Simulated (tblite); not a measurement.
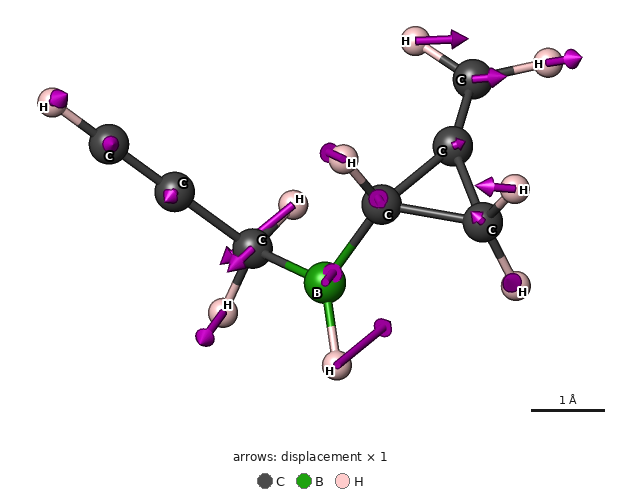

This is a relaxation of C₇H₉B. The starting structure is drawn; purple arrows show the displacements, at their true length. The two geometries are superimposed by the best rigid fit.

The picture is a ball-and-stick view, seen at a tilt.

Theory: GFN2-xTB geometry optimisation, gas phase in tblite 0.8.0. 

Which element moves most?

Answer. Hydrogen: up to 1.64 Å, against 0.68 Å for boron.

Describe the change and its energy.

Answer. The largest move after the best rigid fit is that of an H atom, 1.64 Å. By element the largest moves are H 1.64 Å, B 0.68 Å, C 0.53 Å. Some distances before and after: C–C 1.438 → 1.542 Å, C–C 1.529 → 1.447 Å, B–C 1.599 → 1.537 Å, C–C 1.520 → 1.487 Å. Bond angles that change, for instance: H–C–H 121.4° → 113.8°, C–C–H 111.6° → 119.1°, C–C–C 56.3° → 63.4°. Among other motions, torsion angles change about B–C by about 70°, B–C by about 65°. After 119 geometry steps the energy has fallen by 66.5 kJ/mol.

The GFN2-xTB geometry optimisation behind this (17 atoms in its input) took 0.76 s of wall time on one thread of Arm Neoverse V1, with a peak memory of 0.18 GiB. The host was shared with other jobs, which can slow a run.
